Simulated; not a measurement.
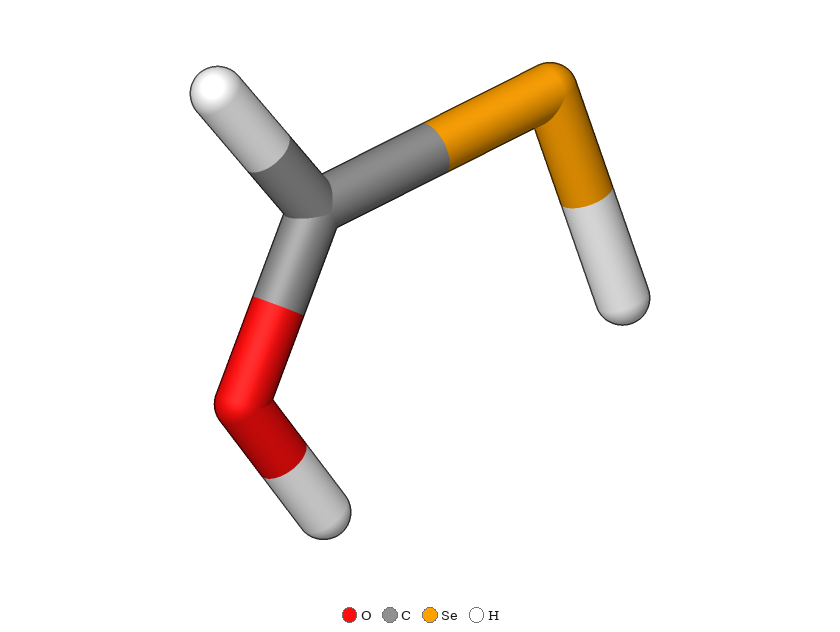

Charge +1, singlet. Computed geometry: PBE0-D4/def2-TZVP optimisation. No frequency run is at hand to confirm it as a minimum. Properties computed with RKS PBE0-D4/def2-TZVPP.

Predict the main results.

The species is CH3OSe(+).
- HOMO energy (Kohn–Sham orbital): −14.37 eV
- LUMO energy (Kohn–Sham orbital): −8.39 eV
- HOMO–LUMO gap: 5.97 eV

Cost: the PBE0-D4/def2-TZVPP run behind this (6 atoms in its input) took 3.8 s of wall time on 2 threads of Intel Xeon Platinum 8259CL. The host was shared with other jobs. The program was a development build.
